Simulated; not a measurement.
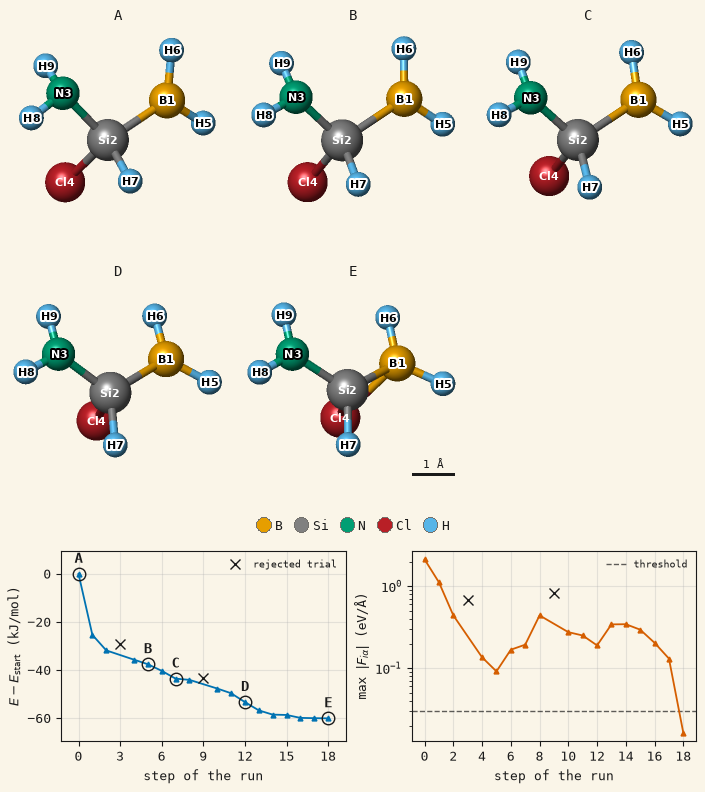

Frames of a relaxation of BSiNH₅Cl (coarse preliminary run), marked on the history of the run. A ball-and-stick model, seen at a tilt.

The start comes from a force field.

Theory: RKS PBE-D4/def2-SVP.

Input
```yaml
crystal:
  periodic: [false, false, false]
  atoms:
    - {symbol: B, position_ang: [-0.534700, 1.356900, -0.597100]}
    - {symbol: Si, position_ang: [0.364600, -0.271900, -0.353600]}
    - {symbol: N, position_ang: [0.389100, -0.664700, 1.377100]}
    - {symbol: Cl, position_ang: [-0.543400, -1.786400, -1.394800]}
    - {symbol: H, position_ang: [-0.725900, 1.829700, -1.714900]}
    - {symbol: H, position_ang: [-1.022200, 1.995700, 0.321300]}
    - {symbol: H, position_ang: [1.766100, -0.130700, -0.862400]}
    - {symbol: H, position_ang: [0.955100, -1.565000, 1.469400]}
    - {symbol: H, position_ang: [-0.560200, -0.809900, 1.737900]}
basis:
  gaussian: {orbitals: def2-SVP}
hamiltonian: {xc: pbe, dispersion: d4}
relax: {f_tol: 0.03, max_steps: 200}
```

Launched with:
```bash
dft run in.yaml --threads 2 --pin off --events-out ev --progress --plain --max-ram 4352MiB
```

> Describe the path.

The largest move after the best rigid fit is that of Cl4, 1.17 Å. By element the largest moves are Cl 1.17 Å, H 0.99 Å, Si 0.41 Å, B 0.36 Å, N 0.24 Å. Among the contacts that change: B1–Cl4 3.243 → 2.080 Å, Si2–Cl4 2.050 → 2.345 Å, B1–Si2 1.876 → 1.957 Å, Si2–N3 1.775 → 1.711 Å. Among the angles between lasting bonds that change: B1–Si2–Cl4 111.3° → 57.0°, B1–Si2–H7 108.8° → 128.6°, Si2–N3–H8 106.2° → 123.7°. After 16 accepted moves (18 points after the start) the energy has fallen by 60.1 kJ/mol. Largest force component: 2.1 eV/Å at the start, 0.016 eV/Å at the end. The line search rejected the trial steps at points 3, 9 of the run, counted from 0. From step 0 to 5: H6 moves most (0.30 Å), energy −37.6 kJ/mol. From step 5 to 7: H6 moves most (0.34 Å), energy −5.99 kJ/mol. From step 7 to 12: Cl4 moves most (0.51 Å), energy −9.74 kJ/mol. From step 12 to 18: Cl4 moves most (0.23 Å), energy −6.76 kJ/mol.

```
step  E − E(0), kJ/mol  largest force component, eV/Å      note
   0              0.00                         2.1263          
   1            -25.36                         1.1166          
   2            -31.81                         0.4415          
   3            -29.19                         0.6854  rejected
   4            -35.67                         0.1361          
   5            -37.57                         0.0917          
   6            -40.31                         0.1686          
   7            -43.56                         0.1940          
   8            -44.06                         0.4414          
   9            -43.36                         0.8302  rejected
  10            -47.66                         0.2759          
  11            -49.62                         0.2512          
  12            -53.30                         0.1902          
  13            -56.75                         0.3431          
  14            -58.51                         0.3447          
  15            -58.65                         0.2958          
  16            -59.87                         0.2045          
  17            -59.98                         0.1313          
  18            -60.06                         0.0163
```

Cost: the run behind this (9 atoms in its input) took 21 s of wall time on 2 threads of AMD EPYC 9B14. The host was shared, and the program was a development build.
